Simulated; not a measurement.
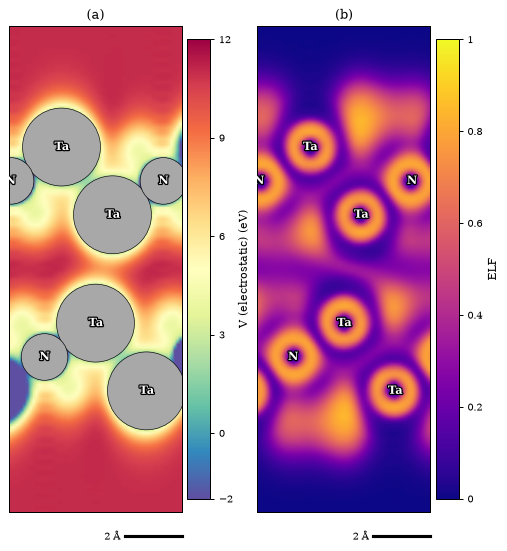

Figure 1: Ta$_{2}$N (slab). (a) electrostatic potential (local pseudopotential plus Hartree) felt by an electron; (b) ELF on the (110) plane of the calculation cell, a cut from vacuum to vacuum. Grey discs cover the atomic cores in the potential map.

A point of a scan over the structure, not its minimum; not relaxed (largest force 1.2 eV/Å); PAW files of the earlier set (soft_1).

These are results of an electronic-structure code, DFT PBE+D3(BJ), scalar-relativistic, plane waves, PAW, not measurements.

Describe what can be read from this map.

Answer. The section cuts through Ta and N sites.
Ta–N (2.13 Å): the ELF peaks at about 0.80 in the valence shell of N, 0.6 Å from its nucleus, and drops to about 0.20 between the two atoms (no localised pair shows between them).
Ta–Ta (2.95 Å): the ELF is about 0.25 at the midpoint (no localised pair shows between them).
The features right at Ta lie inside the PAW spheres, where the map follows smoothed inner orbitals and isn't to be read closely.
Outside the cores the potential energy rises away from the atoms and is highest in the vacuum; its zero is arbitrary.

Run time: the PBE+D3(BJ) single point behind this (6 atoms in its input) took 27 s on one thread of Intel Xeon Platinum 8488C (Sapphire Rapids), with a peak memory of 0.56 GiB. Launch command: `dft run input.yaml --threads 1 --pin off --max-ram 3072MiB --backend cpu --events-out ev --progress --plain --runs-dir out`. The host was shared, and the program was a development build.
